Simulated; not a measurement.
# InSe/InSe (GaSe type multilayer): the gap up the ladder of methods

What gap does each level of theory give for InSe/InSe (GaSe type multilayer), and in what time?

Method: density functionals, hybrids and G0W0, plane waves, PAW.

### 1. The starting structure

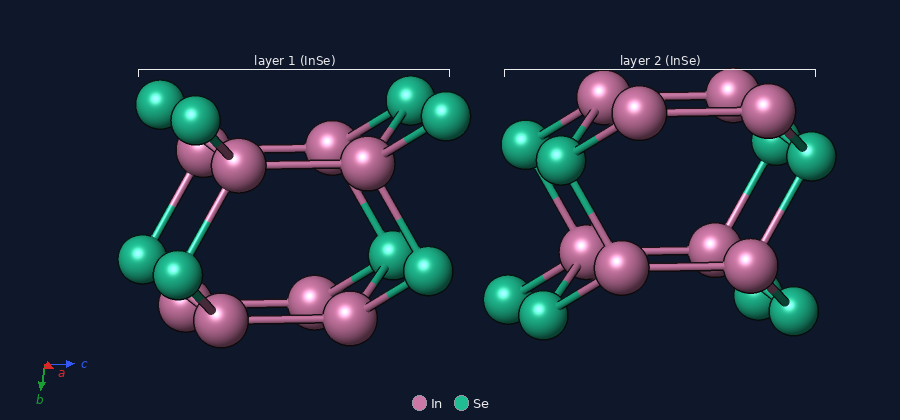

The starting structure, seen from the side, with the c axis across the page (indium pink, selenium teal). 2×2×1 cells are drawn.

The cell holds 8 atoms: 4 In and 4 Se. Cell: a = 3.954 Å, b = 3.954 Å, c = 50.300 Å, α = 90.0°, β = 90.0°, γ = 120.0°. Regions: layer 1 (InSe), 4 atoms (2 In and 2 Se); layer 2 (InSe), 4 atoms (2 In and 2 Se). Vacuum lies along c.

Coordinates:

```cif
data_structure
_symmetry_space_group_name_H-M 'P 1'
_symmetry_Int_Tables_number 1
_cell_length_a 3.9536
_cell_length_b 3.9536
_cell_length_c 50.3000
_cell_angle_alpha 90.000
_cell_angle_beta 90.000
_cell_angle_gamma 120.000
_cell_volume 680.89
loop_
_atom_site_label
_atom_site_type_symbol
_atom_site_fract_x
_atom_site_fract_y
_atom_site_fract_z
_atom_site_occupancy
In1 In 0.33333 0.66667 0.44609 1
In2 In 0.33333 0.66667 0.39136 1
Se3 Se 0.66667 0.33333 0.47183 1
Se4 Se 0.66667 0.33333 0.36555 1
In5 In 0.66667 0.33333 0.60864 1
In6 In 0.66667 0.33333 0.55391 1
Se7 Se 0.33333 0.66667 0.63445 1
Se8 Se 0.33333 0.66667 0.52817 1
```

The structure was relaxed with PBEsol-D3(BJ). At the settings of the band run the largest force is still 0.06 eV/Å. The runs that relaxed it are not among those shown. The default PAW set here is soft_2. Its files were made with PBE. The Coulomb interaction is cut off across the vacuum.

### 2. PBEsol on the 6×6×1 mesh

Levels along a band path and on the mesh show where this functional puts the band edges.

This step: DFT, PBEsol, plane waves, PAW.

input.yaml

```yaml
crystal:
  lattice:
    - [3.9535541565, 0.0, 0.0]
    - [-1.9767770782, 3.4238783348, 0.0]
    - [0.0, 0.0, 50.3]
  atoms:
    - { symbol: In, position: [0.3333333333, 0.6666666667, 0.4460873894] }
    - { symbol: In, position: [0.3333333333, 0.6666666667, 0.3913623869] }
    - { symbol: Se, position: [0.6666666667, 0.3333333333, 0.4718284051] }
    - { symbol: Se, position: [0.6666666667, 0.3333333333, 0.3655531428] }
    - { symbol: In, position: [0.6666666667, 0.3333333333, 0.6086376131] }
    - { symbol: In, position: [0.6666666667, 0.3333333333, 0.5539126106] }
    - { symbol: Se, position: [0.3333333333, 0.6666666667, 0.6344468572] }
    - { symbol: Se, position: [0.3333333333, 0.6666666667, 0.5281715949] }
  periodic: [true, true, false]
kpoints:
  mp_grid: { grid: [6, 6, 1] }
  band_path:
    path:
      - [0, 0, 0]
      - [0.5, 0, 0]
      - [0.3333333333333, 0.3333333333333, 0]
      - [0, 0, 0]
    npoints: 10
hamiltonian:
  xc: pbesol
scf:
  occupations: { method: fermi_dirac, width: 0.02 }
  n_extra_bands: 6
output:
  eigenvalues: true
  forces: true
  stress: true
  write_density: true
  write_potential: true
  elf: true
  volumetric_format: npy
```

Command:

```console
$ dft run input.yaml --threads 3 --pin off --max-ram 92160MiB --backend cuda --events-out ev --progress --plain --runs-dir out --devices 1 --max-vram 13GiB
```

Numbers of over 12 decimals in the logs are rounded to 6 here.

The log of the run:

```text
scf.n_extra_bands = 6 over 58 filled bands (N_el = 116.0): the run solves 64 bands
GPUs: using 1 of 1 available (devices: 1).
Engine: dft, x86_64-unknown-linux-gnu
Pseudopotentials: kind: paw
Pseudopotential: In, paw, valence charge 13, recommended cutoff 420 eV (normal), In.paw
Pseudopotential: Se, paw, valence charge 16, recommended cutoff 420 eV (normal), Se.paw
Functional definition: PBEsol
  exchange = pbesol_x
  correlation = pbesol_c
device memory: the entry about to start is reckoned to put 6.6 GiB on a device that reports 24.0 GiB free (of which the cap on the GPU budget leaves the run 13.0 GiB)
GPU FFT provider: cuFFT
GPU libraries: cuBLAS 13.8.2, cuFFT 12.4.0, cuSOLVER 12.3.4
Crystal: 8 atoms, lattice volume = 680.885 Å³
Basis set: ecut = 420 eV, 13465 PW (Γ), exchange–correlation on 54×54×720 points (8 copies of the dense FFT grid, shifted against one another)
Bands: 64, of which v1, the nominal top of the filled ones, is band 58 counted from 1 (57 counted from 0)
Symmetry: 12 space group operations
Space group: P-3m1 (ITA 164), of the structure as read, at distance tolerance 8.8e-5 Å
k-points: 7 of 36
Non-local potential: In, projectors of the file, l = 0: 2, l = 1: 2, l = 2: 2, l = 3: 2
Non-local potential: Se, projectors of the file, l = 0: 2, l = 1: 2, l = 2: 3, l = 3: 1
PAW form: soft (Blöchl's): semilocal exchange-correlation on the pseudo side does not see the compensation charge
PAW frozen core: In, regenerated for the run's functional, and the local potential with it (the file was generated under x = pbe(κ = 0.804, μ = 0.219515), c = pbe(β = 0.066725))
PAW frozen core: Se, regenerated for the run's functional, and the local potential with it (the file was generated under x = pbe(κ = 0.804, μ = 0.219515), c = pbe(β = 0.066725))
PAW one-centre angular grid: In, 590 points (default); XC on 64 Gauss nodes
PAW one-centre angular grid: Se, 590 points (default); XC on 64 Gauss nodes
Initial density: superposition of atomic densities (neutral atoms: chi_scale 0, normalization atom), corrected by the library's trained network
Initial wavefunctions: pseudopotential atomic-orbital guess
GPU buffer pool allocated for 262440 grid points (all kernels)
GPU transforms: local potential and band sums: pruned to the plane-wave sphere, on 25×27×360
Functional: x = pbesol(κ = 0.804, μ = 0.123457), c = pbesol(β = 0.046)
SCF iter   1: F=—  HF=-43802.251578 eV  |F-HF|=—  |Δ(HF+E_count)|=         —  Δρ=2.65e-3  dr2=1.91e-1  ethr=1.77e-3  ⟨swp⟩=10.3  Hψ=2301  notcnv=0
preconditioner: auto → Resta (q_TF=auto, 2.031 Å⁻¹)  ε∞=1.9  [insulator: Δε(μ)=1.246 eV  Ē_g=12.737 eV  σ=0.020 eV  W_gap=1.00  n_scr=110 (ndim 8)  ℏωp=12.4 eV  f_vac=0.666  D(μ)=0.00/eV (n_scr^D=0)  ε∞_Penn≈1.9  vacuum switching on, ρ_ref=1.2e-2 e/Å³]
SCF iter   2: F=—  HF=-43802.243843 eV  |F-HF|=—  |Δ(HF+E_count)|=   7.73e-3  Δρ=1.76e-3  dr2=2.41e-1  ethr=1.65e-4  ⟨swp⟩=3.9  Hψ=895  notcnv=0  defer=14
SCF iter   3: F=—  HF=-43802.219912 eV  |F-HF|=—  |Δ(HF+E_count)|=   2.39e-2  Δρ=7.14e-4  dr2=2.76e-2  ethr=1.65e-4  ⟨swp⟩=3.0  Hψ=538  notcnv=0  defer=14
SCF iter   4: F=—  HF=-43802.217176 eV  |F-HF|=—  |Δ(HF+E_count)|=   2.74e-3  Δρ=3.14e-4  dr2=1.03e-3  ethr=2.38e-5  ⟨swp⟩=2.7  Hψ=727  notcnv=0  defer=14
SCF iter   5: F=—  HF=-43802.217353 eV  |F-HF|=—  |Δ(HF+E_count)|=   1.76e-4  Δρ=1.51e-4  dr2=1.32e-4  ethr=8.86e-7  ⟨swp⟩=3.1  Hψ=836  notcnv=0  defer=14
SCF iter   6: F=—  HF=-43802.217294 eV  |F-HF|=—  |Δ(HF+E_count)|=   5.84e-5  Δρ=5.63e-5  dr2=3.36e-5  ethr=1.14e-7  ⟨swp⟩=2.4  Hψ=784  notcnv=0  defer=14
SCF iter   7: F=—  HF=-43802.217662 eV  |F-HF|=—  |Δ(HF+E_count)|=   3.67e-4  Δρ=1.51e-5  dr2=2.11e-6  ethr=2.90e-8  ⟨swp⟩=2.7  Hψ=786  notcnv=0  defer=14
SCF iter   8: F=—  HF=-43802.217662 eV  |F-HF|=—  |Δ(HF+E_count)|=   6.33e-8  Δρ=5.09e-6  dr2=2.43e-7  ethr=1.82e-9  ⟨swp⟩=3.0  Hψ=916  notcnv=0  defer=14
SCF iter   9: F=-43802.217662 eV  HF=-43802.217662 eV  |F-HF|=1.30e-8  |Δ(HF+E_count)|=   1.64e-8  Δρ=1.99e-6  dr2=3.19e-8  ethr=8.62e-11  ⟨swp⟩=22.4  Hψ=4659  notcnv=0
SCF 1 converged in 9 iterations: F = -43802.217662 eV  dr2 = 3.19e-8
  Residual-converged pass: ⟨swp⟩=1.3  Hψ=478  notcnv=0  max |occ|·‖R‖ = 6.8e-9 eV (tolerance 1.0e-8 eV)  dr2=3.19e-8  dr2_onsite=4.01e-9  max |Δocc| = 1.1e-22
[...]
device memory: the entry about to start is reckoned to put 4.7 GiB on a device that reports 24.0 GiB free (of which the cap on the GPU budget leaves the run 13.0 GiB)
NSCF: frozen V_eff on 31 k-points
WARN: The output density's exchange-correlation potential varies sharply where the density is thin. Do not read a vacuum level from v_tot or v_xc, or from such a field of the output density. On a cell that repeats whose density bears no net charge and no dipole along the vacuum's axis use v_es (v_loc + v_h of the components); under efield.dipole_correction with no amplitude use v_es + v_field, which holds any externa [...]
SCF converged after 9 iterations
Free energy (F): -43802.217662 eV
Harris-Foulkes:  -43802.217662 eV  (|F-HF|=1.30e-8)
Internal energy: -43802.217662 eV  (E = F + TS)
E sigma→0 (E₀):  -43802.217662 eV
Fermi energy:    -5.049738 eV
--- Per-component energies (eV) ---
  E_band       = -3277.183516
  E_kinetic    = 1449.151252
  E_local      = -663137.723583  (includes V_loc(G=0)·N_el)
  E_nonlocal   = -897.043146
  E_hartree    = 330220.467929
  E_xc         = -1267.099653
  E_vxc        = -791.677605  (∫ρ·V_xc dr)
  E_paw        = -23808.094320  (= ΣΔE_a)
  E_vpaw       = -340.763666  (= ΣTr[D̂ρ^β])
  E_aug_tail   = -0.002287  (compensation charges beyond the density's cutoff)
  E_ewald      = 313633.148734
  E_core_change = 4.977412  (= ΣΔE_core)
  E_smearing   = -0.000000  (= −TS)
  E_closure    = -0.000000  (closes the sum)
  Σ components = -43802.217662   (vs F -43802.217662, Δ=0.00e0)
--- Forces (eV/Å), atoms counted from 1 ---
  atom   1  In     0.00000000     0.00000000    -0.02740848
  atom   2  In    -0.00000000     0.00000000    -0.05123886
  atom   3  Se     0.00000000     0.00000000    -0.00620827
  atom   4  Se     0.00000000    -0.00000000    -0.06251565
  atom   5  In     0.00000000    -0.00000000     0.05123886
  atom   6  In     0.00000000    -0.00000000     0.02740848
  atom   7  Se     0.00000000     0.00000000     0.06251565
  atom   8  Se    -0.00000000     0.00000000     0.00620827
  max |Σ_I F_I| component: 3.38e-17 eV/Å
--- 2D stress c σ (N/m, compression-positive) ---
        2.413515      -0.000000       0.000000
       -0.000000       2.413515       0.000000
        0.000000       0.000000       0.000000
  P = ½ c Tr σ = 2.4135 N/m
--- Band table (eV; the first three rows and the last of 7) ---
  k-point 0: bands = [... 54 lower, -6.3326, -6.2537, -6.2537, -5.7351, -4.4542, -3.6807, -3.0232, -2.9686, ... 2 higher]
  k-point 1: bands = [... 54 lower, -6.6426, -6.5239, -6.2133, -5.6814, -3.3680, -3.0915, -2.5098, -2.2984, ... 2 higher]
  k-point 2: bands = [... 54 lower, -7.1606, -7.0069, -6.4644, -6.3232, -3.7352, -3.4262, -3.2965, -3.0898, ... 2 higher]
  k-point 6: bands = [... 54 lower, -7.4910, -7.4910, -6.9500, -6.9500, -3.7855, -3.3944, -2.7683, -2.7683, ... 2 higher]
```

It took 9.1 s on 1 × NVIDIA H100 80GB HBM3 (shared by 6 runs) with 3 threads of AMD EPYC 7R13 (Zen 3), shared host; peak memory 1.3 GiB; 16 s of CPU time.

The column dr2 measures how far the density is from self-consistency, as an energy; F and HF (Harris–Foulkes) agree once it is small.

Numbers from this step:

* filled bands: 58
* gap: 1.181 eV
* valence top at: k = (0.067, 0.067, 0.000)
* conduction bottom at: Γ
* least direct gap: 1.281 eV
* cell height: 50.3 Å
* thickness between outer atoms: 13.53 Å
* ionisation potential (top face): 5.636 eV
* electron affinity (top face): 4.454 eV

Over mesh and path the gap is 1.181 eV, from k = (0.067, 0.067, 0.000) to k = Γ. The least direct gap found is 1.281 eV, at k = Γ. On the 6×6×1 mesh alone the same run gives 1.227 eV, so that mesh misses an edge of PBEsol: 1.227 − 1.181 = +0.046 eV. The program's warnings for this run: xc potential rough in thin density.

### 3. PBEsol+SOC on the 6×6×1 mesh

This run has two-component orbitals with spin-orbit coupling.

This step: DFT, PBEsol with spin-orbit coupling, plane waves, PAW.

input.yaml, the sections that differ from step 2:

```yaml
kpoints:
  mp_grid: { grid: [6, 6, 1] }
  band_path:
    path:
      - [0.0, 0.0, 0.0]
      - [0.5, 0.0, 0.0]
      - [0.3333333333, 0.3333333333, 0.0]
      - [0.0666666667, 0.0666666667, 0.0]
    npoints: 1
scf:
  occupations: { method: fermi_dirac, width: 0.02 }
  n_extra_bands: 12
magnetization:
  noncollinear: true
  spin_orbit: true
output:
  eigenvalues: true
  forces: true
  stress: true
# crystal, hamiltonian: as in step 2
```

The log of the run:

```text
[...]
GPUs: using 1 of 1 available (devices: 1).
[...]
non-collinear run that drives no moment, with spin-orbit: no starting moment large enough to seed its density (crystal.atoms[].spin), no starting occupations that ask for one, no magnetisation constraint and no magnetic field, so the semilocal B_xc is pinned to zero
[...]
GPU FFT provider: cuFFT
GPU libraries: cuBLAS 13.8.2, cuFFT 12.4.0, cuSOLVER 12.3.4
Crystal: 8 atoms, lattice volume = 680.885 Å³
Basis set: ecut = 420 eV, 13465 PW (Γ), exchange–correlation on 54×54×720 points (8 copies of the dense FFT grid, shifted against one another)
Bands: 128, of which v1, the nominal top of the filled ones, is band 116 counted from 1 (115 counted from 0)
Symmetry: 12 space group operations + 12 with time reversal
[...]
k-points: 7 of 36
[...]
atom   4  Se     0.00000000    -0.00000000    -0.05829538
  atom   5  In     0.00000000     0.00000000     0.04549792
  atom   6  In     0.00000000    -0.00000000     0.03296018
  atom   7  Se    -0.00000000     0.00000000     0.05829538
  atom   8  Se    -0.00000000     0.00000000     0.01063281
  max |Σ_I F_I| component: 1.62e-17 eV/Å
--- 2D stress c σ (N/m, compression-positive) ---
        2.356327      -0.000000       0.000000
       -0.000000       2.356327       0.000000
        0.000000       0.000000       0.000000
  P = ½ c Tr σ = 2.3563 N/m
--- Band table (eV; the first three rows and the last of 7) ---
  k-point 0: bands = [... 112 lower, -6.1032, -6.1032, -5.6831, -5.6831, -4.4443, -4.4443, -3.6742, -3.6742, ... 8 higher]
  k-point 1: bands = [... 112 lower, -6.1769, -6.1769, -5.6588, -5.6588, -3.3590, -3.3590, -3.0859, -3.0859, ... 8 higher]
  k-point 2: bands = [... 112 lower, -6.4392, -6.4392, -6.3069, -6.3069, -3.7329, -3.7329, -3.4228, -3.4228, ... 8 higher]
  k-point 6: bands = [... 112 lower, -6.9952, -6.9952, -6.9036, -6.9036, -3.7792, -3.7792, -3.3871, -3.3871, ... 8 higher]
[key lines of the parts left out:]
SCF converged after 11 iterations
Magnetization: |M| = 0.0000 μB,  M = (+0.0000, +0.0000, +0.0000) μB
Free energy (F): -43810.362971 eV
Fermi energy:    -5.033168 eV
```

The job ended after 15 s (1 × NVIDIA H100 80GB HBM3 (shared by 6 runs) with 3 threads; peak memory 1.4 GiB).

Numbers from this step:

```
gap                             : 1.164 eV
valence top at                  : k = (0.067, 0.067, 0.000)
conduction bottom at            : Γ
least direct gap                : 1.239 eV
cell height                     : 50.3 Å
thickness between outer atoms   : 13.53 Å
ionisation potential (top face) : 5.608 eV
electron affinity (top face)    : 4.444 eV
```

Over mesh and listed points the gap is 1.164 eV, from k = (0.067, 0.067, 0.000) to k = Γ. The least direct gap found is 1.239 eV, at k = Γ. On the 6×6×1 mesh alone the same run gives 1.215 eV, so that mesh misses an edge of PBEsol+SOC: 1.215 − 1.164 = +0.051 eV. PBEsol+SOC against PBEsol: 1.164 − 1.181 = −0.017 eV, with the same mesh, set of files (read in its fully relativistic form for the spin-orbit run) and cutoff, and both edges at the same k points. The spin-orbit run sees mesh and listed points alone, so its gap is an upper bound: the coupling can move an edge off these points, and the change over the zone, its sign included where it is small, is not known.

### 4. HSE06 on the 6×6×1 mesh

HSE06 mixes in a quarter of exact exchange at short range.

This step: DFT, HSE06, plane waves, PAW.

Edit input.yaml of step 3 so:

```diff
@@ -25,12 +25,7 @@
 hamiltonian:
-  xc: pbesol
+  xc: hse06
 scf:
-  occupations: { method: fermi_dirac, width: 0.02 }
-  n_extra_bands: 12
-magnetization:
-  noncollinear: true
-  spin_orbit: true
+  occupations: { method: fixed }
+  n_extra_bands: 6
 output:
   eigenvalues: true
-  forces: true
-  stress: true
```

The log of the run:

```text
[...]
GPUs: using 1 of 1 available (devices: 1).
[...]
davidson cushion auto → on  (no smearing: the cushion is to keep the highest requested band from converging to the state above it; pin scf.eigensolver.cushion to override)
[...]
GPU FFT provider: cuFFT
GPU libraries: cuBLAS 13.8.2, cuFFT 12.4.0, cuSOLVER 12.3.4
Crystal: 8 atoms, lattice volume = 680.885 Å³
Basis set: ecut = 420 eV, 13465 PW (Γ)
[...]
k-point 0: bands = [... 54 lower, -6.9246, -6.8411, -6.8411, -6.1843, -4.0957, -3.3499, -2.5943, -2.5458, ... 2 higher]
  k-point 1: bands = [... 54 lower, -7.2577, -7.1335, -6.7455, -6.1782, -2.9944, -2.7123, -2.1550, -1.9185, ... 2 higher]
  k-point 2: bands = [... 54 lower, -7.8198, -7.6581, -6.9974, -6.8639, -3.5107, -3.0999, -3.0112, -2.6916, ... 2 higher]
  k-point 6: bands = [... 54 lower, -8.1804, -8.1804, -7.5360, -7.5360, -3.6471, -3.2544, -2.3611, -2.3611, ... 2 higher]
  the weakly bound empty levels are not read free of the cell's end (exact_exchange)
[key lines of the parts left out:]
Free energy (F): -44293.750570 eV
Fermi energy:    -6.178158 eV
```

The job ended after 1.9 min (1 × NVIDIA H100 80GB HBM3 (shared by 6 runs) with 3 threads; peak memory 2.5 GiB).

This step gave:

```yaml
gap: 2.025 eV
valence_top_at: k = (0.067, 0.067, 0.000)
conduction_bottom_at: Γ
least_direct_gap: 2.089 eV
ionisation_potential_top_face: 6.120 eV
electron_affinity_top_face: 4.096 eV
exact_exchange_fraction: 0.25
```

Over mesh and listed points the gap is 2.025 eV, from k = (0.067, 0.067, 0.000) to k = Γ. The least direct gap found is 2.089 eV, at k = Γ. On the 6×6×1 mesh alone the same run gives 2.082 eV, so that mesh misses an edge of HSE06: 2.082 − 2.025 = +0.057 eV. HSE06 against PBEsol: 2.025 − 1.181 = +0.844 eV, with the same mesh, files and cutoff, and both edges at the same k points.

[end of part 1 of 2]

[Paths, hosts, dates, memory and timing lines, banners, echoed tables and standing remarks are left out of the program output.]

[Logs are printed without paths, hosts, clocks, repeated set-up lines and the standing remarks that a program may print on its own settings, such as how far it seeks lower states.]

[Runs of the session that timed out or met a known fault of the program may be left out.]

[Cells called generated may have been cut or substituted from an entry of the Crystallography Open Database or the Materials Project.]

[Hosts, paths, dates, database ids (printed as entryN), source tags and the programs' standing remarks are cut or masked in the printed files.]
